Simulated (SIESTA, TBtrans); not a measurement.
# Green-function transport: 1,4-benzenediamine between adatoms on two Cu(111) faces, 3 x 3 cell, part 3 of 3

Which level of theory is enough for the transmission of 1,4-benzenediamine between adatoms on two Cu(111) faces, 3 x 3 cell? The current runs along the third cell vector; the first and last atoms are layers of the leads.

SIESTA 5.4.2 and TBtrans 5.4.2; PBE, numerical atomic orbitals (DZP), PseudoDojo norm-conserving files converted to PSML; other levels are named step by step (the session's first sound run).

So far, conductance (G₀): step 4 (T(E) at 0 V, case PBE, DZP) 0.0102. Also open channels of the lead: step 4 7.31.

In doubt: a PseudoDojo file used here is known to give poor structures and forces (steps 5, 6), which bears on pressures, cells, forces and phonons.

**5. Self-consistent junction, 0 V, case basis SZP**

This step: PBE, numerical atomic orbitals (SZP), PseudoDojo norm-conserving files converted to PSML; periodic run of the junction (SIESTA 5.4.2).

Changed here: basis SZP. A smaller basis is cheaper as a rule and a larger one more complete; the conductance shows what that is worth. The electrode was run again at this level first.

DEV.fdf reads:

```
SystemLabel DEV
NumberOfAtoms 90
NumberOfSpecies 4
%block ChemicalSpeciesLabel
  1 29 Cu
  2 1 H
  3 7 N
  4 6 C
%endblock ChemicalSpeciesLabel
LatticeConstant 1.0 Ang
%block LatticeVectors
  7.721606 0.000000 0.000000
  3.860803 6.687107 0.000000
  0.000000 0.000000 27.217942
%endblock LatticeVectors
AtomicCoordinatesFormat Ang
%block AtomicCoordinatesAndAtomicSpecies
  0.000000 0.000000 1.050777 1
  1.286934 2.229036 1.050777 1
  2.573869 4.458071 1.050777 1
  2.573869 0.000000 1.050777 1
  3.860803 2.229036 1.050777 1
  5.147737 4.458071 1.050777 1
  5.147737 0.000000 1.050777 1
  6.434672 2.229036 1.050777 1
  7.721606 4.458071 1.050777 1
  1.286934 0.743012 3.152332 1
  2.573869 2.972048 3.152332 1
  3.860803 5.201083 3.152332 1
  3.860803 0.743012 3.152332 1
  5.147737 2.972048 3.152332 1
  6.434672 5.201083 3.152332 1
  6.434672 0.743012 3.152332 1
  7.721606 2.972048 3.152332 1
  9.008540 5.201083 3.152332 1
  2.573869 1.486024 5.253887 1
  3.860803 3.715059 5.253887 1
  5.147737 5.944095 5.253887 1
  5.147737 1.486024 5.253887 1
  6.434672 3.715059 5.253887 1
  7.721606 5.944095 5.253887 1
  7.721606 1.486024 5.253887 1
  9.008540 3.715059 5.253887 1
  10.295475 5.944095 5.253887 1
  3.860803 2.229036 7.145287 1
  3.854158 0.554518 8.588202 2
  5.314317 1.397561 8.588203 2
  4.338640 1.401418 8.867954 3
  4.139411 1.746483 10.209241 4
  5.936891 2.930764 10.358959 2
  2.215076 0.781914 10.358961 2
  5.026984 2.606877 10.856089 4
  2.950510 1.407992 10.856090 4
  4.771094 3.050080 12.158741 4
  2.694620 1.851195 12.158742 4
  5.506525 3.676159 12.655870 2
  1.784713 1.527309 12.655872 2
  3.582193 2.711589 12.805591 4
  3.382965 3.056653 14.146879 3
  3.867446 3.903553 14.426630 2
  2.407288 3.060510 14.426630 2
  3.860803 2.229036 15.869545 1
  1.286934 0.743012 17.760945 1
  2.573869 2.972048 17.760945 1
  3.860803 5.201083 17.760945 1
  3.860803 0.743012 17.760945 1
  5.147737 2.972048 17.760945 1
  6.434672 5.201083 17.760945 1
  6.434672 0.743012 17.760945 1
  7.721606 2.972048 17.760945 1
  9.008540 5.201083 17.760945 1
  2.573869 1.486024 19.862500 1
  3.860803 3.715059 19.862500 1
  5.147737 5.944095 19.862500 1
  5.147737 1.486024 19.862500 1
  6.434672 3.715059 19.862500 1
  7.721606 5.944095 19.862500 1
  7.721606 1.486024 19.862500 1
  9.008540 3.715059 19.862500 1
  10.295475 5.944095 19.862500 1
  0.000000 0.000000 21.964055 1
  1.286934 2.229036 21.964055 1
  2.573869 4.458071 21.964055 1
  2.573869 0.000000 21.964055 1
  3.860803 2.229036 21.964055 1
  5.147737 4.458071 21.964055 1
  5.147737 0.000000 21.964055 1
  6.434672 2.229036 21.964055 1
  7.721606 4.458071 21.964055 1
  1.286934 0.743012 24.065610 1
  2.573869 2.972048 24.065610 1
  3.860803 5.201083 24.065610 1
  3.860803 0.743012 24.065610 1
  5.147737 2.972048 24.065610 1
  6.434672 5.201083 24.065610 1
  6.434672 0.743012 24.065610 1
  7.721606 2.972048 24.065610 1
  9.008540 5.201083 24.065610 1
  2.573869 1.486024 26.167165 1
  3.860803 3.715059 26.167165 1
  5.147737 5.944095 26.167165 1
  5.147737 1.486024 26.167165 1
  6.434672 3.715059 26.167165 1
  7.721606 5.944095 26.167165 1
  7.721606 1.486024 26.167165 1
  9.008540 3.715059 26.167165 1
  10.295475 5.944095 26.167165 1
%endblock AtomicCoordinatesAndAtomicSpecies
XC.Functional GGA
XC.Authors PBE
PAO.BasisSize SZP
PAO.EnergyShift 0.01 Ry
PAO.SplitNorm 0.15
Mesh.Cutoff 300 Ry
ElectronicTemperature 300 K
Spin non-polarized
MaxSCFIterations 200
SCF.MustConverge true
SCF.DM.Tolerance 0.0001
SCF.H.Tolerance 0.001 eV
SCF.Mixer.Method Pulay
SCF.Mixer.Weight 0.05
SCF.Mixer.History 10
WriteMullikenPop 1
%block kgrid.MonkhorstPack
  4 0 0 0.0
  0 4 0 0.0
  0 0 2 0.0
%endblock kgrid.MonkhorstPack
%block TS.Elecs
  Left
  Right
%endblock TS.Elecs
%block TS.Elec.Left
  HS ELEC.TSHS
  chemical-potential Left
  semi-inf-direction -A3
  electrode-position 1
  bulk false
  Eta 0.0001 eV
  Out-of-core true
  tbt.Out-of-core false
%endblock TS.Elec.Left
%block TS.Elec.Right
  HS ELEC.TSHS
  chemical-potential Right
  semi-inf-direction +A3
  electrode-position end -1
  bulk false
  Eta 0.0001 eV
  Out-of-core true
  tbt.Out-of-core false
%endblock TS.Elec.Right
%block TS.ChemPots
  Left
  Right
%endblock TS.ChemPots
%block TS.ChemPot.Left
  mu V/2
  contour.eq
    begin
      C-Left
      T-Left
    end
%endblock TS.ChemPot.Left
%block TS.Contour.C-Left
  part circle
  from -130.0 eV + V/2 to -10 kT + V/2
  points 40
  method g-legendre
%endblock TS.Contour.C-Left
%block TS.Contour.T-Left
  part tail
  from prev to inf
  points 10
  method g-fermi
%endblock TS.Contour.T-Left
%block TS.ChemPot.Right
  mu -V/2
  contour.eq
    begin
      C-Right
      T-Right
    end
%endblock TS.ChemPot.Right
%block TS.Contour.C-Right
  part circle
  from -130.0 eV - V/2 to -10 kT - V/2
  points 40
  method g-legendre
%endblock TS.Contour.C-Right
%block TS.Contour.T-Right
  part tail
  from prev to inf
  points 10
  method g-fermi
%endblock TS.Contour.T-Right
TS.Elecs.Neglect.Principal true
TS.Contours.Eq.Pole 2.5 eV
%block TS.Contours.nEq
  neq
%endblock TS.Contours.nEq
%block TS.Contour.nEq.neq
  part line
  from -|V|/2 - 5 kT to |V|/2 + 5 kT
  delta 0.02 eV
  method mid-rule
%endblock TS.Contour.nEq.neq
SaveElectrostaticPotential true
DM.UseSaveDM true
SolutionMethod diagon
TS.HS.Save true
```

Launch:

```
OMP_NUM_THREADS=1 mpirun -n 4 siesta DEV.fdf > szp.scf0.out
```

What it wrote:

```text
[...]
initatomlists: Number of atoms, orbitals, and projectors:     90  1066  1436
siesta: k-grid: Number of k-points = 23
Attempting to read DM from file... Failed...
InitMesh: MESH = 72 x 72 x 288 = 1492992
[...]
iscf     Eharris(eV)        E_KS(eV)     FreeEng(eV)     dDmax    Ef(eV) dHmax(eV)
[...]
scf:   24  -383341.394499  -383341.394499  -383341.473109  0.000020 -1.866528  0.002311
   scf:   25  -383341.394501  -383341.394500  -383341.473112  0.000035 -1.866901  0.002181
   scf:   26  -383341.394517  -383341.394509  -383341.473113  0.000036 -1.867368  0.001594
   scf:   27  -383341.394512  -383341.394511  -383341.473114  0.000020 -1.867629  0.000701
[...]
SCF Convergence by DM+H criterion
max |DM_out - DM_in|         :     0.0000195938
max |H_out - H_in|      (eV) :     0.0007012370
SCF cycle converged after 27 iterations
siesta:         Total = -383341.394511
siesta:         Fermi =      -1.867629
dhscf: Vacuum level (max, mean) =    1.720511    1.326900 eV
Job completed
```

Wall time 17 min (4 MPI ranks of Arm Neoverse V1, shared host); peak memory 1.4 GiB.

This step gave:

- free energy: -383341.4731 eV
- Fermi energy: -1.868 eV
- orbitals: 1066

The largest force on an atom between the electrode layers is 2.5 eV/Å, so this geometry lies well off its minimum at this level.

**6. Transmission at zero bias, case basis SZP**

This step: PBE, numerical atomic orbitals (SZP), PseudoDojo norm-conserving files converted to PSML; Hamiltonian of the periodic cell between leads' self-energies (TBtrans 5.4.2).

TBT.fdf reads:

```
TS.Voltage 0 eV
TBT.HS DEV.TSHS
%block TBT.k
  4 0 0 0.0
  0 4 0 0.0
  0 0 1 0.0
%endblock TBT.k
%block TBT.Contour.line
  from -1.02 eV to 1.02 eV
  delta 0.04 eV
  method mid-rule
%endblock TBT.Contour.line
TBT.T.Bulk true
TBT.DOS.Gf true
TBT.T.Eig 3
TBT.Elecs.Eta 0.0001 eV
%include DEV.fdf
```

Launch:

```
OMP_NUM_THREADS=1 mpirun -n 4 tbtrans TBT.fdf > szp.tbt0.out
```

What it wrote:

```text
[set-up: chosen lines alone; mixer, timer, moment and ruler lines and repeats of a warning are left out throughout]
                           *  WELCOME TO TBtrans  *
reinit: Reading from file TBT.fdf
reinit: System Label: DEV
tbt: Number of transport k-points = 10
tbt: Electronic temperature (reference)             =  300.0000 K
tbt: No applied bias
tbt:           >> Electrodes <<
tbt: >> Left
tbt:   Chemical shift                               =    0.000000 eV
tbt:   Electronic temperature                       =  300.000000 K
[...]
tbt:   Electronic temperature                       =  300.000000 K
tbt:   Electrode self-energy imaginary Eta          =  0.1000E-03 eV
ts:              >> TBtrans contour <<
 Left principal cell is perfect!
 Right principal cell is perfect!
Region (36): [A]-device
  [ 28 -- 63 ]
  [ 1 -- 27 ]
  [ 28 -- 36 ]
  [ 64 -- 90 ]
  [ 45 -- 63 ]
Region (3): [TRI] device region
tbt: [memory] sum of electrode and sparse: 32.978 MB
tbt: Estimated file size of DEV.TBT.nc: 2.098 MB
[...]
Currents (ensure entire Fermi function window):
Left -> Right, V [V] / I [A]:  0.00000     V /  0.00000     A
Left -> Right, V [V] / P [W]:  0.00000     V /  0.00000     W
```

Wall time 9.5 min (4 MPI ranks); peak memory 0.43 GiB.

Numbers from this step:

```yaml
transmission_at_the_fermi_level: 0.01720
conductance: 0.01836 G₀
```

One spin. The transmission by energy, zero at the Fermi level:

```tsv
energy (eV)	transmission
-1.000	0.0149
-0.880	0.0139
-0.760	0.0191
-0.680	0.0252
-0.640	0.0194
-0.520	0.0116
-0.400	0.0124
-0.280	0.0141
-0.160	0.0174
-0.040	0.0336
0.000	0.0172
0.040	0.00941
0.160	0.00951
0.280	0.0118
0.400	0.0161
0.480	0.0559
0.520	0.0495
0.640	0.0291
0.760	0.0429
0.880	0.0626
1.000	0.0933
```

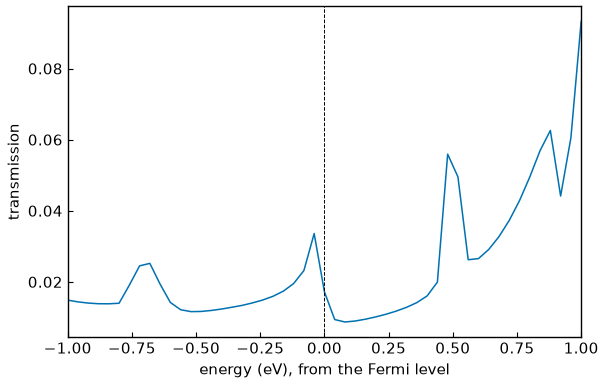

Transmission against energy.

The conductance is 0.0184 G0, 1.8 times that of the case PBE, DZP. At the Fermi level one eigenchannel carries it, with T = 0.017 (means over the transverse mesh).

**7. The ladder of levels**

This step: transmission of one junction over levels of basis, functional and code, with cost (SIESTA post-processed).

The levels are set side by side. They share one geometry, unless a row names other leads, so they differ by the settings that each row names.

Times from shared hosts. Ladder, by row:

```tsv
level	program	T at E_F, sum over listed spins	conductance (G0)	r.m.s. of T(E) from the first row	core-minutes, all zero-bias steps
PBE, DZP	TBtrans	0.007267	0.01024	0	306.3
basis SZP	TBtrans	0.0172	0.01836	0.02617	113.4
```

1e-10 stands for smaller values and for energies where a level's lead has no channel. Table of transmission by energy, zero at the Fermi level:

```tsv
energy (eV)	PBE, DZP	basis SZP
-1.000	0.0364	0.0149
-0.920	0.0332	0.0140
-0.800	0.0561	0.0140
-0.760	0.0597	0.0191
-0.720	0.0455	0.0245
-0.600	0.0183	0.0142
-0.520	0.0171	0.0116
-0.400	0.0170	0.0124
-0.320	0.0177	0.0134
-0.200	0.0209	0.0160
-0.120	0.0335	0.0195
-0.080	0.0378	0.0232
0.000	0.00727	0.0172
0.120	0.00675	0.00900
0.200	0.00694	0.0102
0.320	0.00736	0.0129
0.400	0.00773	0.0161
0.480	0.00819	0.0559
0.600	0.00906	0.0266
0.720	0.0101	0.0373
0.800	0.0108	0.0495
0.880	0.00456	0.0626
1.000	0.00537	0.0933
```

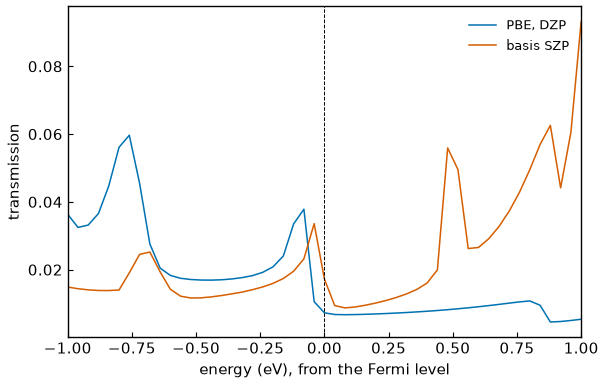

Transmission, plotted against energy.

**8. What came out**

| Item | Value |
| --- | --- |
| conductance, PBE, DZP | 0.0102 G₀ |
| conductance, basis SZP | 0.0184 G₀ |

The conductance is 0.0102 G0 by PBE, DZP and spans 0.0102 (PBE, DZP) to 0.0184 G0 (basis SZP) over the 2 levels of the ladder counted here; side tests aren't counted. So the choice matters moderately. A band edge or a sharp feature lies within a few thermal energies of the Fermi level, so the conductance differs from T(E_F), and it and the thermopower move with small shifts of the levels. Among rungs that give a conductance the cost spans 113 to 306 core-minutes on shared hosts, where costs within about 30 % count as alike and the number of cycles enters too; no other level comes within 10 % of the conductance by PBE, DZP. The geometry stands as built, unrelaxed; at zero bias the first case bears forces up to 1.2 eV/Å on atoms away from the electrode layers. Semilocal functionals misplace molecular levels, as a rule towards the Fermi level. The lower face lies in the electrode layer itself, so the junction's own Hamiltonian is kept there and the leads enter by their self-energies alone. In the case basis SZP T(E) doesn't run one way near the Fermi level; it lies from 0.0087 to 0.034 within 0.08 eV. The transverse mesh and the energy step were not refined, so the conductance is not shown to be converged. Of the session's 7 records, 1 is not shown: repeated electrode runs and relaxations, cycles of the same form as earlier ones, some side tests of settings, or summaries that rest on unsound runs.

[Logs are printed without paths, hosts, clocks, repeated set-up lines and the standing remarks that a program may print on its own settings, such as how far it seeks lower states.]

[Hosts, paths, dates, database ids (printed as entryN), source tags and the programs' standing remarks are cut or masked in the printed files.]

[The hand estimate by Mott's formula is printed only where it lies within 25 % of the full integral.]
